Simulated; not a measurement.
# Rb2Mn: one candidate structure, part 2 of 3

Where does Rb2Mn go from the start given, 2H molybdenite type (P6_3/mmc, No. 194)?

DFT PBE, scalar-relativistic, plane waves, PAW.

## (4) Relaxing cell and atoms

input.yaml

```yaml
crystal:
  lattice:
    - [4.5262854404, 0.0, 0.0]
    - [-2.2631427202, 3.9198781762, 0.0]
    - [0.0, 0.0, 19.7280363491]
  atoms:
    - { symbol: Rb, position: [0.3333333333, 0.6666666667, 0.6102853099] }
    - { symbol: Rb, position: [0.6666666667, 0.3333333333, 0.1102853099] }
    - { symbol: Rb, position: [0.3333333333, 0.6666666667, 0.8897146901] }
    - { symbol: Rb, position: [0.6666666667, 0.3333333333, 0.3897146901] }
    - { symbol: Mn, position: [0.3333333333, 0.6666666667, 0.25], spin: 5.02 }
    - { symbol: Mn, position: [0.6666666667, 0.3333333333, 0.75], spin: 5.02 }
basis:
  ecutwfc: 420
kpoints:
  mp_grid: { grid: [12, 12, 2] }
hamiltonian:
  xc: pbe
scf:
  occupations: { method: gaussian, width: 0.1 }
output:
  forces: true
  stress: true
  eigenvalues: true
  populations: true
magnetization:
  spin_polarized: true
relax:
  adjacent_minimum: "off"
  f_tol: 0.01
  max_steps: 80
  cell: { stress_tol: 0.05 }
```

The run is started by

```sh
$ dft run input.yaml --threads 1 --pin off --max-ram 2560MiB --backend cpu --events-out ev --progress --plain --runs-dir out
```

Log:

```text
Warning: where an SCF of this run starts from atoms to list the orders of its open shells, Mn (sites 4, 5, from 0) starts with 5.00 μB on its 3d shell, in the place of the 5.02 μB that the deck gives it: its open shells can hold no more by Hund's first rule. To start from spheres of the given moment, type scf.initial_density.shell_occupations: []
Warning: RAYON_NUM_THREADS=1 ignored (pool sized by the plan → 1); use --threads N
Engine: dft, x86_64-unknown-linux-gnu
Pseudopotentials: kind: paw
Pseudopotential: Rb, paw, valence charge 9, recommended cutoff 420 eV (normal), Rb.paw
Pseudopotential: Mn, paw, valence charge 15, recommended cutoff 420 eV (normal), Mn.paw
Functional definition: PBE
  parameter kappa = 0.804
  parameter beta = 0.06672455060314922
  exchange = pbe_x(kappa = kappa, mu = beta*pi^2/3)
  correlation = pbe_c(beta = beta)
Crystal: 6 atoms, lattice volume = 350.024 Å³
Basis set: ecut = 420 eV, 6839 PW (Γ), exchange–correlation on 64×64×270 points (8 copies of the dense FFT grid, shifted against one another)
Bands: 46, of which v1, the nominal top of the filled ones, is band 33 counted from 1 (32 counted from 0)
Symmetry: 24 space group operations
Space group: P63/mmc (ITA 194), of the structure as read, at distance tolerance 7.0e-5 Å
Magnetic group: BNS 194.263 (UNI 1493), of the structure as read, at distance tolerance 7.0e-5 Å
k-points: 38 of 288
Non-local potential: Rb, projectors of the file, l = 0: 3, l = 1: 2, l = 2: 2
Non-local potential: Mn, projectors of the file, l = 0: 3, l = 1: 2, l = 2: 3, l = 3: 1
PAW form: soft (Blöchl's): semilocal exchange-correlation on the pseudo side does not see the compensation charge
PAW one-centre angular grid: Rb, 110 points (default); XC on 64 Gauss nodes
PAW one-centre angular grid: Mn, 590 points (default); XC on 64 Gauss nodes
Initial density: superposition of atomic densities (chi_scale 0.1, normalization cell, long waves kept (reshape's long-wave potential 0.19 eV rms))
Starting moments: Σ|m| = 10.04 μB on 2 of 6 sites
Initial wavefunctions: pseudopotential atomic-orbital guess
Functional: x = pbe(κ = 0.804, μ = 0.2195149727645171), c = pbe(β = 0.06672455060314922)
SCF iter   1: F=—  HF=-20861.669535 eV  |F-HF|=—  |Δ(HF+E_count)|=         —  Δρ=6.46e-3 (↑6.46e-3 ↓5.39e-3)  dr2=3.42e0  dr2_m=1.34e-2  M=10.063 μB ∫|m|=10.153 μB  β_m=0.30  ethr=3.10e-3  ⟨swp⟩=9.8  Hψ=15734  notcnv=0
Mixer restart at iter 1: flushing history
preconditioner: auto → Kerker (q_TF=auto, 2.066 Å⁻¹)  [metal: Δε(μ)=0.002 eV  Ē_g=3.715 eV  σ=0.100 eV  W_gap=0.01  n_scr=66 (ndim 8)  ℏωp=8.4 eV  f_vac=0.000  D(μ)=5.27/eV (n_scr^D=28)]
spin=Collinear: Kerker preconditioning applied to the charge; magnetization (m = ρ↑ − ρ↓) channel mixes plain (no charge-response kernel on spin).
SCF iter   2: F=—  HF=-20861.457287 eV  |F-HF|=—  |Δ(HF+E_count)|=   2.12e-1  Δρ=4.21e-3 (↑4.09e-3 ↓4.21e-3)  dr2=1.75e0  dr2_m=7.29e-3  M=9.944 μB ∫|m|=10.087 μB  β_m=0.56  ethr=3.10e-3  ⟨swp⟩=1.6  Hψ=4566  notcnv=0  defer=127
SCF iter   3: F=—  HF=-20861.369711 eV  |F-HF|=—  |Δ(HF+E_count)|=   8.76e-2  Δρ=4.21e-3 (↑2.99e-3 ↓4.21e-3)  dr2=7.91e-2  dr2_m=3.85e-2  M=9.596 μB ∫|m|=9.886 μB  β_m=0.61  ethr=2.64e-3  ⟨swp⟩=2.5  Hψ=4186  notcnv=0  defer=256
SCF iter   4: F=—  HF=-20861.448162 eV  |F-HF|=—  |Δ(HF+E_count)|=         —  Δρ=5.85e-3 (↑1.80e-3 ↓5.85e-3)  dr2=1.09e-1  dr2_m=4.42e-2  M=9.251 μB ∫|m|=9.706 μB  β_m=0.61  ethr=1.20e-4  ⟨swp⟩=2.4  Hψ=4635  notcnv=0  defer=249
SCF iter   5: F=—  HF=-20861.483303 eV  |F-HF|=—  |Δ(HF+E_count)|=   3.51e-2  Δρ=2.35e-3 (↑1.84e-3 ↓2.35e-3)  dr2=7.30e-3  dr2_m=1.29e-2  M=9.225 μB ∫|m|=9.735 μB  β_m=0.80  ethr=1.20e-4  ⟨swp⟩=2.1  Hψ=4791  notcnv=0  defer=260
SCF iter   6: F=—  HF=-20861.493167 eV  |F-HF|=—  |Δ(HF+E_count)|=   9.86e-3  Δρ=1.31e-3 (↑1.79e-4 ↓1.31e-3)  dr2=7.53e-3  dr2_m=1.53e-3  M=9.133 μB ∫|m|=9.742 μB  β_m=0.90  ethr=1.11e-5  ⟨swp⟩=2.0  Hψ=6467  notcnv=0  defer=258
SCF iter   7: F=—  HF=-20861.495287 eV  |F-HF|=—  |Δ(HF+E_count)|=   2.12e-3  Δρ=2.07e-3 (↑2.64e-4 ↓2.07e-3)  dr2=2.30e-2  dr2_m=3.48e-3  M=9.105 μB ∫|m|=9.815 μB  β_m=0.81  ethr=1.11e-5  ⟨swp⟩=2.5  Hψ=6887  notcnv=0  defer=264  recentre
SCF iter   8: F=—  HF=-20861.497322 eV  |F-HF|=—  |Δ(HF+E_count)|=   2.04e-3  Δρ=5.32e-4 (↑7.56e-5 ↓5.32e-4)  dr2=9.25e-4  dr2_m=2.08e-4  M=9.124 μB ∫|m|=9.771 μB  β_m=0.91  ethr=1.11e-5  ⟨swp⟩=2.0  Hψ=6728  notcnv=0  defer=258
SCF iter   9: F=—  HF=-20861.498100 eV  |F-HF|=—  |Δ(HF+E_count)|=   7.78e-4  Δρ=1.07e-4 (↑1.47e-5 ↓1.07e-4)  dr2=2.78e-5  dr2_m=9.34e-6  M=9.129 μB ∫|m|=9.790 μB  β_m=0.80  ethr=1.40e-6  ⟨swp⟩=2.0  Hψ=6182  notcnv=0  defer=262
SCF iter  10: F=—  HF=-20861.498111 eV  |F-HF|=—  |Δ(HF+E_count)|=   1.10e-5  Δρ=9.49e-5 (↑2.58e-5 ↓9.49e-5)  dr2=5.03e-5  dr2_m=5.97e-6  M=9.132 μB ∫|m|=9.791 μB  β_m=0.80  ethr=4.20e-8  ⟨swp⟩=2.0  Hψ=5963  notcnv=0  defer=262
SCF iter  11: F=—  HF=-20861.498134 eV  |F-HF|=—  |Δ(HF+E_count)|=   2.33e-5  Δρ=1.58e-5 (↑5.46e-6 ↓1.58e-5)  dr2=4.19e-6  dr2_m=2.15e-7  M=9.135 μB ∫|m|=9.790 μB  β_m=0.90  ethr=4.20e-8  ⟨swp⟩=2.0  Hψ=6131  notcnv=0  defer=261
SCF iter  12: F=—  HF=-20861.498134 eV  |F-HF|=—  |Δ(HF+E_count)|=   2.65e-8  Δρ=1.27e-5 (↑2.33e-6 ↓1.27e-5)  dr2=2.95e-7  dr2_m=1.33e-7  M=9.136 μB ∫|m|=9.790 μB  β_m=0.95  ethr=6.36e-9  ⟨swp⟩=2.0  Hψ=4294  notcnv=0  defer=261
SCF iter  13: F=—  HF=-20861.498135 eV  |F-HF|=—  |Δ(HF+E_count)|=   6.46e-7  Δρ=1.34e-6 (↑7.62e-7 ↓1.34e-6)  dr2=1.06e-8  dr2_m=1.95e-9  M=9.136 μB ∫|m|=9.790 μB  β_m=0.98  ethr=4.46e-10  ⟨swp⟩=2.1  Hψ=6154  notcnv=0  defer=261
iter 14 did not close the SCF: its close was put off until two iterations running show no level that it waits for move by more than its bar (scf_convergence_deferred on its scf_iter line)
SCF iter  14: F=-20861.498135 eV  HF=-20861.498135 eV  |F-HF|=4.95e-10  |Δ(HF+E_count)|=   3.01e-8  Δρ=1.18e-6 (↑3.13e-7 ↓1.18e-6)  dr2=3.20e-9  dr2_m=1.48e-9  M=9.136 μB ∫|m|=9.790 μB  β_m=0.99  ethr=1.60e-11  ⟨swp⟩=10.3  Hψ=16101  notcnv=0
iter 15 did not close the SCF: its close was put off until two iterations running show no level that it waits for move by more than its bar (scf_convergence_deferred on its scf_iter line)
SCF iter  15: F=-20861.498135 eV  HF=-20861.498135 eV  |F-HF|=2.54e-9  |Δ(HF+E_count)|=   3.08e-9  Δρ=9.12e-7 (↑1.17e-7 ↓9.12e-7)  dr2=3.87e-9  dr2_m=6.88e-10  M=9.136 μB ∫|m|=9.790 μB  β_m=0.99  ethr=4.85e-12  ⟨swp⟩=1.9  Hψ=9692  notcnv=0
SCF iter  16: F=-20861.498135 eV  HF=-20861.498135 eV  |F-HF|=1.29e-9  |Δ(HF+E_count)|=  9.71e-10  Δρ=4.96e-7 (↑5.90e-8 ↓4.96e-7)  dr2=1.64e-9  dr2_m=1.82e-10  M=9.136 μB ∫|m|=9.790 μB  ethr=4.85e-12  ⟨swp⟩=1.0  Hψ=8016  notcnv=0
SCF 1 converged in 16 iterations: F = -20861.498135 eV  dr2 = 1.64e-9
relax step   1: F+E_penalty+E_count = -20861.49813480 eV  Δ(F+E_penalty+E_count) = +0.000e0 eV  max|allowed force component| = 1.255e-2 eV/Å  Δτ_max = 0.0000 Å  P = +0.067 GPa  Ω = 350.024 Å³  (16 SCF iters, dr2 threshold 1.00e-7 eV, accepted)
[... 17 lines left out ...]
relax step   2: F+E_penalty+E_count = -20861.49844653 eV  Δ(F+E_penalty+E_count) = -3.117e-4 eV  max|allowed force component| = 1.013e-2 eV/Å  Δτ_max = 0.0017 Å  P = +0.056 GPa  Ω = 350.696 Å³  energy of the carried Pulay correction = -2.788e-5 eV  (8 SCF iters, dr2 threshold 1.65e-8 eV, accepted)
[... 15 lines left out ...]
relax step   3: F+E_penalty+E_count = -20861.49905701 eV  Δ(F+E_penalty+E_count) = -6.105e-4 eV  max|allowed force component| = 9.717e-4 eV/Å  Δτ_max = 0.0042 Å  P = +0.001 GPa  Ω = 354.530 Å³  energy of the carried Pulay correction = -1.860e-4 eV  (9 SCF iters, dr2 threshold 1.12e-8 eV, accepted)
[... 17 lines left out ...]
relax step   4: F+E_penalty+E_count = -20861.49923850 eV  Δ(F+E_penalty+E_count) = -1.815e-4 eV  max|allowed force component| = 9.673e-4 eV/Å  Δτ_max = 0.0000 Å  P = +0.000 GPa  Ω = 354.530 Å³  stress off target by 6.22e-3 GPa  SCF on the basis re-selected at this cell (its energy is not comparable with the rows above)  (11 SCF iters)
basis re-selected at this cell: Δ(F+E_penalty+E_count) = -1.815e-4 eV, ΔP = -0.000 GPa vs the last step (what re-selecting the basis moved, of the pressure what is left beyond the Pulay correction that the steps carried, after the strain that the cell walked since its last selection, with what the two solves' SCF thresholds leave and, on support functions, any second-order correction that the steps lacked; it is no measure of the basis error at this ecutwfc). This SCF's stress stands 6.22e-3 GPa from its target on what of the cell is left free (relax.cell.stress_tol is 5.00e-2 GPa) and its largest allowed force component is 9.67e-4 eV/Å (relax.f_tol is 1.00e-2 eV/Å): within both
an SCF from antiferromagnetic starting moments (0.00, 0.00, 0.00, 0.00, -5.02, 5.02 Bohr magnetons, atom by atom) was not made, so that it is not known whether that order lies lower: the deck asks for what bars it, or types moments that do (magnetization.spin_polarized, in the input reference, names some of the keys), or the run goes by scf.lower_state_search: light, the default, which as a rule tries one only behind a close that has lost an order of both signs, or on which an open d or half-filled 4f shell of a PAW file has lost a moment that was set nearer to Hund's than to what is left; or, under a Hubbard U, one that names an f shell that the input leaves bare beside given moments, or a larger moment for a shell of low spin that is given one. standard, with a start from the atoms, tries one behind each close (in a relaxation, ahead of its steps or at their end). To set out from that order, type those moments (crystal.atoms[].spin; where shells were raised to Hund's moment, beside crystal.symmetry.detect: false) under scf.lower_state_search: light. The bands of the close that named these starting moments, or of the one ahead of a search that led to it (under cold or Methfessel-Paxton smearing those of the Gaussian ahead of it) read a cost of +1.40 meV for the turn to them, carried on from a small turn (+1.40 by the pairs of d shells alone)
SCF converged after 11 iterations
Magnetization: 9.1639 μB (37.5819 up, 28.4181 down)
Absolute magnetization: 9.8049 μB (∫|ρ↑−ρ↓|, with the PAW one-centre terms)
Spin contamination: 0.3773 ħ² per cell (⟨S²⟩ above its minimum at these occupations)
Per-site moments (μB) at R_I (Å): [(-0.013383772939410357, 1.5757525222714956), (-0.01338377293941172, 1.5757525222714954), (-0.01338377293941265, 1.5757525222714968), (-0.013383772939413245, 1.5757525222714956), (4.64003662874622, 1.5757525222714954), (4.64003662874622, 1.5757525222714956)]
Free energy (F): -20861.499238 eV
Harris-Foulkes:  -20861.499238 eV  (|F-HF|=0.00e0)
Internal energy: -20861.441773 eV  (E = F + TS)
E sigma→0 (E₀):  -20861.470506 eV
Entropy (-TS):   -0.057465 eV (-9.578 meV/atom)
Fermi energy:    3.287364 eV
--- Per-component energies (eV) ---
  E_band       = -1262.110143
  E_kinetic    = 1355.872921
  E_local      = -9792.599587  (includes V_loc(G=0)·N_el)
  E_nonlocal   = 1203.130196
  E_hartree    = 3779.059502
  E_xc         = -734.689929
  E_vxc        = -818.457202  (∫ρ·V_xc dr)
  E_paw        = -13086.838370  (= ΣΔE_a)
  E_vpaw       = -768.175415  (= ΣTr[D̂ρ^β])
  E_aug_tail   = -0.000023  (compensation charges beyond the density's cutoff)
  E_ewald      = -3585.376484
  E_smearing   = -0.057465  (= −TS)
  E_closure    = 0.000000  (closes the sum)
  Σ components = -20861.499238   (vs F -20861.499238, Δ=0.00e0)
--- Forces (eV/Å), atoms counted from 1 ---
  atom   1  Rb     0.00000000     0.00000000    -0.00096727
  atom   2  Rb    -0.00000000    -0.00000000    -0.00096727
  atom   3  Rb     0.00000000     0.00000000     0.00096727
  atom   4  Rb    -0.00000000    -0.00000000     0.00096727
  atom   5  Mn    -0.00000000    -0.00000000    -0.00000000
  atom   6  Mn     0.00000000     0.00000000     0.00000000
  max |Σ_I F_I| component: 1.16e-17 eV/Å
--- Stress (GPa, compression-positive) ---
        0.003749      -0.000000       0.000000
       -0.000000       0.003749      -0.000000
        0.000000      -0.000000      -0.006218
  P = ⅓ Tr σ = 0.0004 GPa (0.004 kbar)
--- Band table (eV; the first three rows and the last of 76) ---
  k-point 0 ↑: bands = ["-78.9820", "-78.9820", "-47.8026", "-47.8026", "-47.8026", "-47.8026", "-47.5953", "-47.5953", "-25.2068", "-25.2065", "-25.2050", "-25.2048", "-9.3446", "-9.3277", "-9.2917", "-9.2743", "-9.2279", "-9.2279", "-9.2273", "-9.2273", "-9.2239", "-9.2239", "-9.2232", "-9.2232", "-0.3066", "-0.2428", "-0.1650", "-0.1650", "-0.1650", "-0.1650", "-0.0883", "-0.0883", "-0.0883", "-0.0883", "0.0443", "0.0649", "1.5667", "2.3933", "2.4448", "4.1063", "4.2084", "5.8064", "6.2350", "6.9503", "6.9503", "7.0739"]
[... 3 lines left out ...]
--- Relaxed structure (3 steps of the walk, 3 accepted, 1 SCFs on fresh bases) ---
  F+E_penalty+E_count = -20861.49923850 eV   max|allowed force component| = 9.673e-4 eV/Å   (the final SCF, on the basis selected at the relaxed cell)
  cell:  # Å, volume = 354.5304 Å³
    - [4.542901091194102, 0.0, 0.0]
    - [-2.271450545597051, 3.9342677518541387, 0.0]
    - [0.0, 0.0, 19.8361022366194]
  atoms:
    - { symbol: Rb, position: [0.3333333333333333, 0.6666666666666666, 0.6099900224659868] }
    - { symbol: Rb, position: [0.6666666666666665, 0.3333333333333333, 0.10999002246598678] }
    - { symbol: Rb, position: [0.3333333333333333, 0.6666666666666666, 0.8900099775340135] }
    - { symbol: Rb, position: [0.6666666666666665, 0.3333333333333333, 0.39000997753401323] }
    - { symbol: Mn, position: [0.3333333333333333, 0.6666666666666666, 0.25] }
    - { symbol: Mn, position: [0.6666666666666665, 0.3333333333333333, 0.75] }
--- Löwdin populations: 6 sites ---
  site symbol       q [e]    m [muB]
     0     Rb      8.8898    -0.0348
     1     Rb      8.8898    -0.0348
     2     Rb      8.8898    -0.0348
     3     Rb      8.8898    -0.0348
     4     Mn     14.9142     4.7281
     5     Mn     14.9142     4.7281
  spilling = 0.009279 (of n_electrons = 66.000000)
```

Wall time 4.4 min (1 thread of Intel Xeon Platinum 8488C (Sapphire Rapids), shared host); peak memory 1.2 GiB.

Relaxation path:

```csv
step,E - E(step 1) (eV/cell),largest force component (eV/Å),pressure (GPa),volume (Å³)
1,0.0000,0.0126,0.07,350.02
2,-0.0003,0.0101,0.06,350.70
3,-0.0009,0.0010,0.00,354.53
4,-0.0011,0.0010,0.00,354.53
```

Step 1 is the start. Step 4 repeats the geometry before it on a plane-wave basis chosen anew for that cell, so its energy need not be comparable with the rows above.

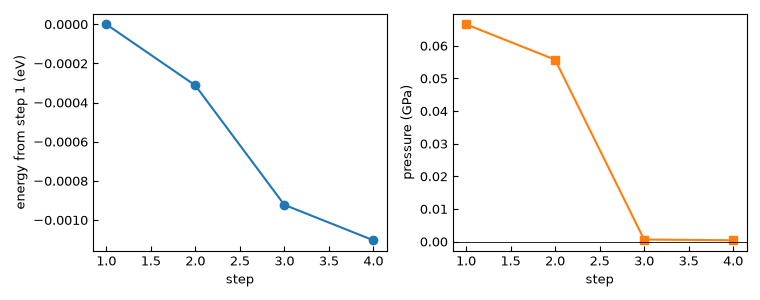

Energy and pressure along the relaxation.

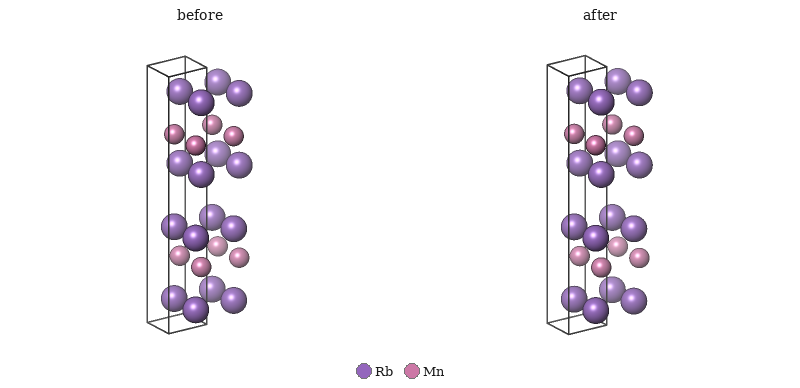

The structure before (left) and after (right) the relaxation, drawn at the same scale.

|  | before | after | change |
| --- | --- | --- | --- |
| a (Å) | 4.526 | 4.543 | +0.4 % |
| b (Å) | 4.526 | 4.543 | +0.4 % |
| c (Å) | 19.728 | 19.836 | +0.5 % |
| volume (Å³/atom) | 58.34 | 59.09 | +1.3 % |
| shortest distance (Å) | 3.798 | 3.820 | +0.6 % |
| space group (0.01 Å) | P6_3/mmc | P6_3/mmc | same |

The run keeps the 24 symmetry operations of the start, so it could not have lowered the symmetry.

Site by site:

| atom | moment in the atom's sphere (μB) | Löwdin electrons |
| --- | --- | --- |
| Rb1 | -0.01 | 8.89 |
| Rb2 | -0.01 | 8.89 |
| Rb3 | -0.01 | 8.89 |
| Rb4 | -0.01 | 8.89 |
| Mn5 | 4.64 | 14.91 |
| Mn6 | 4.64 | 14.91 |

The Löwdin counts miss 0.61 of the 66 electrons, which the atomic orbitals do not span, so they are no charges.

(Continued in part 3 of 3.)
